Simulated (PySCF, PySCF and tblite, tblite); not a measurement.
**C₆H₁₂O: conformers and averaged spectra**

Aim: find the conformers of C₆H₁₂O (`OC1CCCCC1`), weigh them, and average their properties.

Programs: PySCF 2.14.0 with density-fitted response routines of our own, and tblite 0.8.0. All values are computed, except where a source is named. Atoms count from 0 throughout.

## 1. The starting structure

19 atoms, charge 0, multiplicity 1; geometry from: MMFF94s geometry.

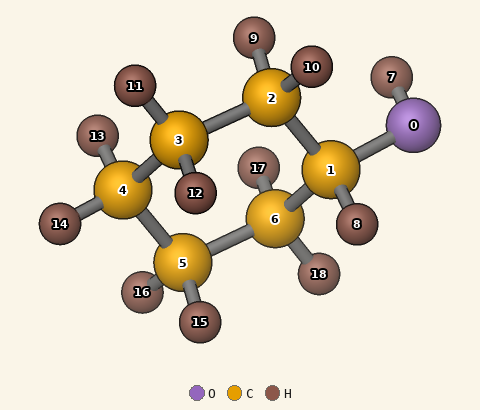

The starting geometry (oxygen purple, carbon amber, hydrogen brown), atoms numbered.

## 2. GFN2-xTB relaxation, conformer 1

Job settings and geometry (Å):

```
{"job": {"xc": "GFN2-xTB", "basis": "xTB", "kind": "relax"}, "charge": 0, "multiplicity": 1}
O      2.499700     0.389500    -0.751300
C      1.314100     0.180100     0.018000
C      0.357400     1.335000    -0.168700
C     -0.966800     1.113200     0.557500
C     -1.599400    -0.231200     0.187500
C     -0.634000    -1.393300     0.375000
C      0.685900    -1.156500    -0.364300
H      2.233800     0.432100    -1.681500
H      1.635600     0.135100     1.079300
H      0.148400     1.478600    -1.238600
H      0.809600     2.269700     0.168000
H     -1.667000     1.918500     0.346800
H     -0.789800     1.125300     1.657900
H     -1.908900    -0.193400    -0.872800
H     -2.504300    -0.387700     0.780400
H     -0.430600    -1.520500     1.460500
H     -1.089800    -2.318300     0.028300
H      0.511200    -1.193400    -1.444300
H      1.385000    -1.973800    -0.144900
```

On the command line:

```bash
OMP_NUM_THREADS=1 python ens_run.py task.json out
```

The driver reads the study from task.json and runs its stages one after another.

Standard output:

```text
step      E/eV     max force
  0    -627.14661    0.988
  1    -627.18364    0.230
  2    -627.18851    0.195
  3    -627.19428    0.139
  4    -627.19675    0.130
  5    -627.19921    0.097
  6    -627.20064    0.118
  7    -627.20223    0.106
  8    -627.20390    0.104
  9    -627.20570    0.114
 10    -627.20736    0.115
 11    -627.20912    0.129
 12    -627.21108    0.110
 13    -627.21293    0.111
 14    -627.21412    0.064
 15    -627.21477    0.059
 16    -627.21527    0.059
 17    -627.21579    0.055
 18    -627.21624    0.048
 19    -627.21659    0.052
 20    -627.21686    0.048
 21    -627.21709    0.036
 22    -627.21709    0.036
 23    -627.21718    0.031
 24    -627.21730    0.023
 25    -627.21735    0.020
 26    -627.21745    0.020
 27    -627.21750    0.015
 28    -627.21754    0.013
 29    -627.21759    0.018
 30    -627.21765    0.024
 31    -627.21772    0.025
 32    -627.21778    0.020
 33    -627.21784    0.021
 34    -627.21790    0.018
 35    -627.21795    0.018
 36    -627.21799    0.019
 37    -627.21803    0.016
 38    -627.21808    0.018
 39    -627.21814    0.020
 40    -627.21819    0.016
 41    -627.21823    0.016
 42    -627.21827    0.014
 43    -627.21831    0.022
 44    -627.21835    0.018
 45    -627.21837    0.008
 46    -627.21838    0.006
 47    -627.21839    0.007
 48    -627.21839    0.008
 49    -627.21840    0.005
 50    -627.21840    0.004
 51    -627.21841    0.004
```

Hardware: 1 thread of Arm Neoverse V2, shared host.

Gain 0.072 eV; displacement 0.07 Å root mean square.

**GFN2-xTB relaxation, conformer 2**

Job settings and geometry (Å):

```
{"job": {"xc": "GFN2-xTB", "basis": "xTB", "kind": "relax"}, "charge": 0, "multiplicity": 1}
O     -2.435400     0.717100     0.544100
C     -1.229500     0.408300    -0.127600
C     -0.135700     1.369500     0.361900
C      1.220000     1.033400    -0.233400
C      1.601000    -0.425700     0.070900
C      0.518600    -1.396900    -0.410600
C     -0.840800    -1.043100     0.171400
H     -3.113600     0.101600     0.232200
H     -1.380100     0.533800    -1.193300
H     -0.099500     1.360900     1.459700
H     -0.423900     2.397000     0.083700
H      1.977400     1.693700     0.191900
H      1.201400     1.191700    -1.299300
H      1.764400    -0.551800     1.138900
H      2.549000    -0.651600    -0.426600
H      0.465400    -1.374700    -1.491100
H      0.798000    -2.414600    -0.117600
H     -0.840200    -1.221200     1.259800
H     -1.606300    -1.718200    -0.222300
```

Standard output:

```text
step      E/eV     max force
  0    -627.10762    0.876
  1    -627.13537    0.234
  2    -627.13980    0.207
  3    -627.14540    0.178
  4    -627.14905    0.165
  5    -627.15202    0.119
  6    -627.15418    0.114
  7    -627.15604    0.149
  8    -627.15765    0.124
  9    -627.15921    0.101
 10    -627.16077    0.097
 11    -627.16224    0.087
 12    -627.16339    0.101
 13    -627.16418    0.071
 14    -627.16473    0.048
 15    -627.16512    0.043
 16    -627.16541    0.039
 17    -627.16541    0.039
 18    -627.16554    0.036
 19    -627.16584    0.033
 20    -627.16597    0.035
 21    -627.16623    0.028
 22    -627.16640    0.031
 23    -627.16659    0.033
 24    -627.16672    0.031
 25    -627.16682    0.020
 26    -627.16688    0.018
 27    -627.16693    0.016
 28    -627.16698    0.019
 29    -627.16703    0.017
 30    -627.16707    0.012
 31    -627.16710    0.012
 32    -627.16713    0.016
 33    -627.16716    0.016
 34    -627.16720    0.012
 35    -627.16722    0.009
 36    -627.16723    0.007
 37    -627.16724    0.006
 38    -627.16724    0.004
 39    -627.16725    0.004
```

Hardware: 1 thread of Arm Neoverse V2, shared host.

Relaxing gained 0.060 eV and moved the atoms by 0.05 Å on average (rms).

## 3. GFN2-xTB relaxation, conformer 3

Job settings and geometry (Å):

```
{"job": {"xc": "GFN2-xTB", "basis": "xTB", "kind": "relax"}, "charge": 0, "multiplicity": 1}
O      1.957400     0.104100    -0.916800
C      1.362300     0.360700     0.352400
C      0.308000     1.441400     0.252500
C     -0.967200     0.966800    -0.466900
C     -1.514500    -0.317200     0.184100
C     -0.462600    -1.415700     0.233600
C      0.811200    -0.939700     0.943800
H      1.262500    -0.212000    -1.510500
H      2.184100     0.714300     1.003800
H      0.694900     2.305200    -0.293800
H      0.027700     1.788200     1.253700
H     -0.757800     0.775600    -1.517100
H     -1.735200     1.746000    -0.410500
H     -2.376500    -0.668700    -0.395600
H     -1.869900    -0.085700     1.193400
H     -0.868700    -2.286400     0.771200
H     -0.212200    -1.741000    -0.777500
H      1.564000    -1.740800     0.884100
H      0.582800    -0.785800     2.015700
```

Standard output:

```text
step      E/eV     max force
  0    -627.12326    0.990
  1    -627.15215    0.237
  2    -627.15707    0.206
  3    -627.16146    0.132
  4    -627.16367    0.105
  5    -627.16533    0.075
  6    -627.16643    0.088
  7    -627.16763    0.094
  8    -627.16883    0.084
  9    -627.16998    0.089
 10    -627.17098    0.082
 11    -627.17203    0.106
 12    -627.17321    0.111
 13    -627.17435    0.075
 14    -627.17513    0.056
 15    -627.17556    0.040
 16    -627.17583    0.044
 17    -627.17602    0.036
 18    -627.17602    0.036
 19    -627.17609    0.030
 20    -627.17618    0.019
 21    -627.17621    0.017
 22    -627.17629    0.015
 23    -627.17632    0.015
 24    -627.17636    0.014
 25    -627.17639    0.017
 26    -627.17643    0.014
 27    -627.17646    0.013
 28    -627.17649    0.010
 29    -627.17651    0.010
 30    -627.17653    0.009
 31    -627.17654    0.007
 32    -627.17654    0.005
 33    -627.17655    0.005
 34    -627.17655    0.005
 35    -627.17656    0.004
```

Hardware: 1 thread of Arm Neoverse V2, shared host.

Relaxing gained 0.053 eV and moved the atoms by 0.04 Å on average (rms).

GFN2-xTB relaxation, conformer 4:

Job settings and geometry (Å):

```
{"job": {"xc": "GFN2-xTB", "basis": "xTB", "kind": "relax"}, "charge": 0, "multiplicity": 1}
O     -1.242200     1.114900    -1.313200
C     -1.125500     0.778200     0.055800
C     -1.259700    -0.744700     0.211900
C     -0.095300    -1.489700    -0.422300
C      1.242100    -1.008900     0.140200
C      1.395100     0.501300    -0.032900
C      0.229900     1.263300     0.591700
H     -1.160800     2.088700    -1.377900
H     -1.929200     1.268700     0.605500
H     -2.199100    -1.074200    -0.271300
H     -1.344300    -1.002600     1.270000
H     -0.115000    -1.376400    -1.501800
H     -0.207500    -2.568300    -0.205300
H      2.066800    -1.521600    -0.385300
H      1.317100    -1.260000     1.197300
H      2.335100     0.827800     0.447100
H      1.473600     0.752300    -1.093200
H      0.350700     2.323700     0.385800
H      0.258300     1.136600     1.690400
```

Standard output:

```text
step      E/eV     max force
  0    -627.06567    0.712
  1    -627.09436    0.252
  2    -627.09757    0.175
  3    -627.10430    0.184
  4    -627.10818    0.201
  5    -627.11258    0.151
  6    -627.11492    0.106
  7    -627.11652    0.087
  8    -627.11798    0.108
  9    -627.11974    0.105
 10    -627.12157    0.094
 11    -627.12335    0.102
 12    -627.12489    0.081
 13    -627.12609    0.069
 14    -627.12694    0.065
 15    -627.12758    0.061
 16    -627.12821    0.063
 17    -627.12884    0.049
 18    -627.12936    0.045
 19    -627.12974    0.053
 20    -627.13006    0.052
 21    -627.13034    0.035
 22    -627.13034    0.035
 23    -627.13047    0.026
 24    -627.13063    0.021
 25    -627.13069    0.021
 26    -627.13082    0.021
 27    -627.13086    0.019
 28    -627.13092    0.017
 29    -627.13097    0.018
 30    -627.13102    0.019
 31    -627.13106    0.017
 32    -627.13110    0.015
 33    -627.13114    0.018
 34    -627.13118    0.015
 35    -627.13121    0.013
 36    -627.13123    0.013
 37    -627.13125    0.012
 38    -627.13128    0.012
 39    -627.13130    0.010
 40    -627.13132    0.010
 41    -627.13133    0.010
 42    -627.13135    0.010
 43    -627.13138    0.012
 44    -627.13140    0.009
 45    -627.13142    0.008
 46    -627.13143    0.007
 47    -627.13144    0.006
 48    -627.13144    0.006
 49    -627.13145    0.006
 50    -627.13145    0.006
 51    -627.13145    0.004
```

Hardware: 1 thread of Arm Neoverse V2, shared host.

Relaxing gained 0.066 eV and moved the atoms by 0.07 Å on average (rms).

## 4. DFT optimisation, start 1: PBE0-D3(BJ)/def2-SVP

Job settings and geometry (Å):

```
{"job": {"kind": "geom", "xc": "PBE0", "basis": "def2-SVP", "d3": "d3bj", "grid": 1, "maxiter": 40}, "charge": 0, "multiplicity": 1}
O      2.530743     0.390827    -0.660659
C      1.310172     0.175910     0.015355
C      0.325055     1.327522    -0.206968
C     -0.961351     1.095781     0.579589
C     -1.604163    -0.228877     0.178607
C     -0.627627    -1.381504     0.394428
C      0.658744    -1.149161    -0.392032
H      2.351181     0.436935    -1.606978
H      1.588471     0.134354     1.074223
H      0.094290     1.396979    -1.274521
H      0.793940     2.265362     0.096940
H     -1.656612     1.918247     0.399149
H     -0.732483     1.078452     1.647353
H     -1.890981    -0.188718    -0.874981
H     -2.510021    -0.394914     0.765085
H     -0.390545    -1.460707     1.457604
H     -1.085637    -2.322342     0.082228
H      0.433326    -1.120245    -1.462599
H      1.363693    -1.964650    -0.219285
```

Standard output:

```text
step      E/eV     max force
  0     -8449.69696   0.9639
  1     -8449.74240   0.1781
  2     -8449.74369   0.0101
```

Wall time 33 s (1 thread of Arm Neoverse V2, shared host); peak memory 0.65 GiB.

The energy fell by 0.047 eV, and the atoms moved 0.03 Å (root mean square).

## 5. DFT optimisation, start 2: PBE0-D3(BJ)/def2-SVP

Job settings and geometry (Å):

```
{"job": {"kind": "geom", "xc": "PBE0", "basis": "def2-SVP", "d3": "d3bj", "grid": 1, "maxiter": 40}, "charge": 0, "multiplicity": 1}
O     -2.440301     0.762744     0.493003
C     -1.221837     0.399730    -0.127033
C     -0.086871     0.807486     0.809747
C      1.266049     0.430641     0.216656
C      1.328794    -1.067528    -0.065926
C      0.199761    -1.478070    -1.006336
C     -1.154266    -1.102958    -0.412161
H     -3.113152     0.114944     0.257677
H     -1.116137     0.948993    -1.079220
H     -0.234652     0.301563     1.765288
H     -0.145327     1.881723     0.988576
H      2.061299     0.713850     0.908549
H      1.420119     0.981312    -0.714424
H      1.234621    -1.617049     0.873193
H      2.292882    -1.323651    -0.509944
H      0.325795    -0.971190    -1.966278
H      0.236041    -2.554105    -1.188788
H     -1.310378    -1.641006     0.525698
H     -1.956522    -1.384623    -1.100990
```

Standard output:

```text
step      E/eV     max force
  0     -8449.67089   0.8270
  1     -8449.70307   1.6173
  2     -8449.64574   1.1395
  3     -8449.72545   0.5215
  4     -8449.73288   0.1966
  5     -8449.73778   0.1841
  6     -8449.73809   0.8551
  7     -8449.74300   0.1363
  8     -8449.74409   0.0746
  9     -8449.74500   0.2585
 10     -8449.74564   0.1098
 11     -8449.74605   0.0271
 12     -8449.74616   0.0215
```

Wall time 2.3 min (1 thread of Arm Neoverse V2, shared host); peak memory 0.65 GiB.

The energy fell by 0.075 eV, and the atoms moved 0.10 Å (root mean square).

## 6. DFT optimisation, start 3: PBE0-D3(BJ)/def2-SVP

Job settings and geometry (Å):

```
{"job": {"kind": "geom", "xc": "PBE0", "basis": "def2-SVP", "d3": "d3bj", "grid": 1, "maxiter": 40}, "charge": 0, "multiplicity": 1}
O      1.957723     0.105806    -0.923662
C      1.365268     0.346967     0.332945
C      0.284104     1.434658     0.262166
C     -0.966107     0.947443    -0.467803
C     -1.520170    -0.310602     0.194771
C     -0.461842    -1.409685     0.222759
C      0.790961    -0.933457     0.955638
H      1.270911    -0.214731    -1.519037
H      2.193795     0.706439     0.954562
H      0.696584     2.308654    -0.245684
H      0.019354     1.726063     1.280203
H     -0.729639     0.737439    -1.514771
H     -1.721024     1.736424    -0.458921
H     -2.404520    -0.657942    -0.344092
H     -1.821786    -0.075272     1.218086
H     -0.858316    -2.296166     0.722256
H     -0.207761    -1.700957    -0.800382
H      1.556804    -1.711212     0.930757
H      0.545856    -0.730619     1.999784
```

Standard output:

```text
step      E/eV     max force
  0     -8449.67922   0.7326
  1     -8449.71463   0.1613
  2     -8449.71551   0.0086
```

Wall time 33 s (1 thread of Arm Neoverse V2, shared host); peak memory 0.66 GiB.

Relaxing gained 0.036 eV and moved the atoms by 0.03 Å on average (rms).

## 7. DFT optimisation, start 4: PBE0-D3(BJ)/def2-SVP

Job settings and geometry (Å):

```
{"job": {"kind": "geom", "xc": "PBE0", "basis": "def2-SVP", "d3": "d3bj", "grid": 1, "maxiter": 40}, "charge": 0, "multiplicity": 1}
O     -1.259857     1.076558    -1.314681
C     -1.114662     0.772252     0.058294
C     -0.560511    -0.649167     0.168037
C      0.866993    -0.721894    -0.365206
C      1.769277     0.255180     0.381390
C      1.232442     1.674315     0.227554
C     -0.189786     1.763832     0.773672
H     -1.066417     2.010653    -1.445166
H     -2.108590     0.804715     0.541060
H     -1.204737    -1.318373    -0.403389
H     -0.586013    -0.952985     1.216235
H      0.855991    -0.466614    -1.425735
H      1.245321    -1.740801    -0.261844
H      2.786905     0.197866    -0.010463
H      1.801128    -0.010874     1.441214
H      1.875193     2.384094     0.752786
H      1.226654     1.939613    -0.831796
H     -0.576459     2.780211     0.650577
H     -0.192285     1.532289     1.840607
```

Standard output:

```text
step      E/eV     max force
  0     -8449.67025   0.7701
  1     -8449.70394   1.4853
  2     -8449.65810   0.9746
  3     -8449.72460   0.3574
  4     -8449.73175   0.1691
  5     -8449.73533   0.3708
  6     -8449.73938   0.3856
  7     -8449.74123   0.1472
  8     -8449.74213   0.3005
  9     -8449.74301   0.0305
 10     -8449.74326   0.0364
 11     -8449.74338   0.0393
 12     -8449.74340   0.0051
```

Run time: 2.3 min. Hardware: 1 thread of Arm Neoverse V2, shared host; peak memory 0.66 GiB.

Relaxing gained 0.073 eV and moved the atoms by 0.10 Å on average (rms).

## 8. Shieldings, conformer 1: PBE0/pcSseg-1 in chloroform

Job settings and geometry (Å):

```
{"job": {"xc": "PBE0", "basis": "pcSseg-1", "solvent": "chloroform", "kind": "nmr", "pop": true}, "charge": 0, "multiplicity": 1}
O      2.526285     0.391692    -0.683311
C      1.316989     0.177629     0.000495
C      0.335960     1.330007    -0.190341
C     -0.966762     1.102283     0.569024
C     -1.606240    -0.229986     0.190510
C     -0.631464    -1.387547     0.382961
C      0.670141    -1.151516    -0.375883
H      2.321777     0.435879    -1.623955
H      1.594168     0.134907     1.069652
H      0.118491     1.421727    -1.272321
H      0.820936     2.271001     0.114398
H     -1.666083     1.933850     0.385713
H     -0.758202     1.109005     1.654300
H     -1.920223    -0.193035    -0.868804
H     -2.522582    -0.397375     0.779485
H     -0.407002    -1.497176     1.459507
H     -1.090883    -2.337938     0.066935
H      0.463505    -1.138351    -1.463817
H      1.391386    -1.965806    -0.202010
```

Standard output:

```text
coarse grid: 15048 points
cycle   1  E = -310.5562522605  dE =  7.650e-01  |g| = 6.465e-01  |ddm| = 3.692e+00
cycle   2  E = -310.5148332517  dE =  4.142e-02  |g| = 8.214e-01  |ddm| = 1.179e+00
cycle   3  E = -310.6414167341  dE = -1.266e-01  |g| = 5.942e-02  |ddm| = 7.044e-01
cycle   4  E = -310.6418896771  dE = -4.729e-04  |g| = 3.244e-02  |ddm| = 6.342e-02
cycle   5  E = -310.6421238282  dE = -2.342e-04  |g| = 5.688e-03  |ddm| = 3.090e-02
cycle   6  E = -310.6421307681  dE = -6.940e-06  |g| = 8.493e-04  |ddm| = 5.858e-03
final grid: 142920 points
cycle   7  E = -310.6967882712  dE = -4.951e-05  |g| = 1.110e-02  |ddm| = 3.158e-02
cycle   8  E = -310.6967636705  dE =  2.460e-05  |g| = 1.562e-02  |ddm| = 2.109e-02
cycle   9  E = -310.6968162311  dE = -5.256e-05  |g| = 9.541e-04  |ddm| = 1.229e-02
cycle  10  E = -310.6968163943  dE = -1.632e-07  |g| = 2.957e-04  |ddm| = 9.290e-04
cycle  11  E = -310.6968164109  dE = -1.652e-08  |g| = 4.978e-05  |ddm| = 2.678e-04
cycle  12  E = -310.6968164114  dE = -5.176e-10  |g| = 6.983e-06  |ddm| = 5.678e-05
converged SCF energy = -310.6968164114

GIAO shielding tensors (ppm)
atom      isotropic    diamagn.    paramagn.     s11        s22        s33       span
  0 O      266.758     390.203    -123.445    241.615    267.103    291.556     49.942
  1 C      113.096     244.833    -131.737     89.494    100.479    149.315     59.821
  2 C      144.943     247.850    -102.907    133.330    142.163    159.336     26.006
  3 C      157.271     246.958     -89.687    151.750    154.505    165.557     13.808
  4 C      156.953     246.868     -89.916    152.302    157.472    161.085      8.783
  5 C      157.273     246.955     -89.682    151.747    154.507    165.566     13.819
  6 C      144.944     247.853    -102.908    133.343    142.161    159.328     25.985
  7 H       31.187      32.216      -1.029     23.183     28.731     41.649     18.466
  8 H       28.150      30.722      -2.572     24.571     28.867     31.013      6.442
  9 H       30.473      31.407      -0.934     27.444     29.358     34.617      7.173
 10 H       29.358      29.973      -0.615     25.124     27.992     34.958      9.834
 11 H       29.616      29.210       0.406     24.485     27.513     36.850     12.365
 12 H       30.022      30.334      -0.311     26.143     28.100     35.824      9.681
 13 H       30.282      30.417      -0.135     26.710     28.034     36.102      9.392
 14 H       29.791      29.149       0.642     25.114     27.483     36.775     11.661
 15 H       30.023      30.335      -0.312     26.144     28.101     35.824      9.680
 16 H       29.616      29.210       0.406     24.483     27.514     36.851     12.367
 17 H       30.472      31.405      -0.933     27.444     29.355     34.617      7.173
 18 H       29.358      29.974      -0.616     25.126     27.990     34.958      9.833
```

Run time: 25 s. Hardware: 1 thread of Arm Neoverse V2, shared host; peak memory 1.1 GiB.

In short: HOMO -7.51 eV, LUMO 1.61 eV; dipole 2.03 D.

## 9. Single-point energy, conformer 1: PBE0/def2-TZVP in chloroform

Changed since step 8:

```diff
@@ -1,2 +1,2 @@
-{"job": {"xc": "PBE0", "basis": "pcSseg-1", "solvent": "chloroform", "kind": "nmr", "pop": true}, "charge": 0, "multiplicity": 1}
+{"job": {"xc": "PBE0", "basis": "def2-TZVP", "solvent": "chloroform", "kind": "sp"}, "charge": 0, "multiplicity": 1}
 O      2.526285     0.391692    -0.683311
```

Standard output:

```text
coarse grid: 15048 points
cycle   1  E = -310.7687533026  dE =  7.542e-01  |g| = 6.723e-01  |ddm| = 3.012e+00
cycle   2  E = -310.7082484884  dE =  6.050e-02  |g| = 8.995e-01  |ddm| = 2.614e+00
cycle   3  E = -310.8604959734  dE = -1.522e-01  |g| = 7.065e-02  |ddm| = 2.004e+00
cycle   4  E = -310.8611164215  dE = -6.204e-04  |g| = 4.072e-02  |ddm| = 9.522e-02
cycle   5  E = -310.8614782505  dE = -3.618e-04  |g| = 7.376e-03  |ddm| = 3.759e-02
cycle   6  E = -310.8614902140  dE = -1.196e-05  |g| = 1.216e-03  |ddm| = 8.679e-03
cycle   7  E = -310.8614905044  dE = -2.904e-07  |g| = 4.501e-04  |ddm| = 1.100e-03
final grid: 142920 points
cycle   8  E = -310.8484638831  dE = -1.095e-04  |g| = 1.009e-02  |ddm| = 1.007e-01
cycle   9  E = -310.8484445064  dE =  1.938e-05  |g| = 1.391e-02  |ddm| = 2.016e-02
cycle  10  E = -310.8484861105  dE = -4.160e-05  |g| = 1.178e-03  |ddm| = 1.113e-02
cycle  11  E = -310.8484863367  dE = -2.262e-07  |g| = 4.025e-04  |ddm| = 1.862e-03
cycle  12  E = -310.8484863678  dE = -3.119e-08  |g| = 9.161e-05  |ddm| = 6.718e-04
cycle  13  E = -310.8484863696  dE = -1.777e-09  |g| = 7.552e-06  |ddm| = 1.080e-04
cycle  14  E = -310.8484863696  dE = -1.114e-11  |g| = 2.441e-06  |ddm| = 1.533e-05
converged SCF energy = -310.8484863696
```

It took 29 s on 1 thread of Arm Neoverse V2, shared host; peak memory 1.2 GiB.

This run: HOMO -7.50 eV, LUMO 1.32 eV; dipole 2.07 D.

(Continued in part 2 of 4.)
